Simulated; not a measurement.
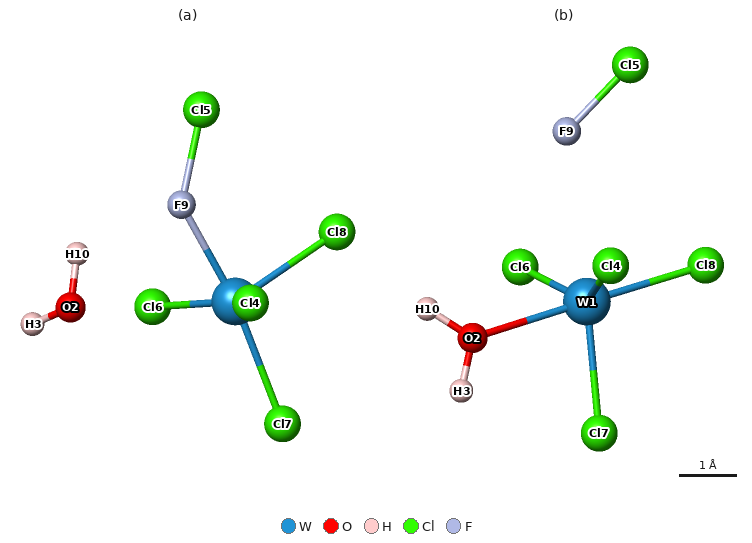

The structure of WH2OCl5F before (left) and after (right) a relaxation, at one scale.

The picture is a ball-and-stick view, seen at a tilt.

The run was meant to prepare an end point of a later path (reaction) calculation, from a guessed geometry; whether the relaxed structure still is that end point isn't judged here.

Theory: RHF/def2-SVP. (no spin polarisation; force threshold 0.03 eV/Å; at most 50 steps)

Summarise the run.

Answer. Over 22 accepted moves (23 points after the start) the energy falls by 147.8 kJ/mol. The largest force component goes from 3.8 to 0.02 eV/Å. The line search rejected the trial step at point 18 of the run, counted from 0. The largest move after the best rigid fit is that of H3, 1.52 Å. Largest moves by element: H 1.52 Å, F 1.31 Å, Cl 1.22 Å, O 0.79 Å, W 0.43 Å. Some distances before and after: W1–F9 1.979 → 3.018 Å, W1–O2 3.133 → 2.243 Å, W1–H3 3.637 → 2.815 Å, W1–Cl5 3.435 → 4.241 Å. New bonds form, among them: W1–O2 (3.13 → 2.24 Å). Bonds break, among them: W1–F9 (1.98 → 3.02 Å). Bond angles that change, for instance: Cl4–W1–Cl7 95.6° → 107.5°, Cl6–W1–Cl7 94.0° → 105.7°, Cl4–W1–Cl8 105.0° → 95.5°. Cost: 2.3 min on 4 threads of Intel(R) Xeon(R) Platinum 8259CL CPU @ 2.50GHz (Skylake/Cascade Lake), on a shared host, peak memory 0.68 GiB.

Limits of the set-up: Hartree-Fock leaves out electron correlation.
